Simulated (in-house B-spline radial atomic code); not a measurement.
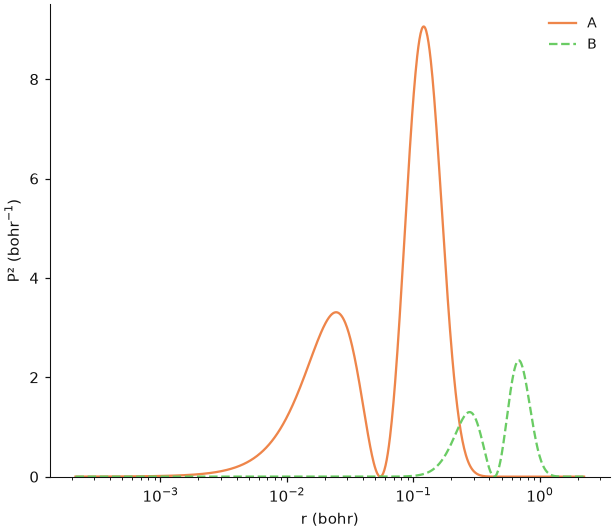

The Pu⁶⁷⁺ ion; electrons: [Ne] 3s2 3p5 3d9 6g1 (open shells shared over both j by 2j + 1). Computed with an in-house B-spline radial code: Dirac-Hartree-Fock, average of configuration, Fermi nucleus, basis-set limit.

The plot shows the radial probability densities P² (large components) of 6g9/2 and 3p1/2.

### Which curve belongs to which orbital?

A is 3p1/2; B is 6g9/2. 3p1/2: outer maximum at 0.121 bohr, ⟨r⟩ = 0.130 bohr, 1 node, eigenvalue −9924 eV; 6g9/2: outer maximum at 0.681 bohr, ⟨r⟩ = 0.640 bohr, 1 node, eigenvalue −1759 eV.

Cost: the calculation behind this took 0.52 s on one thread (processor not recorded).
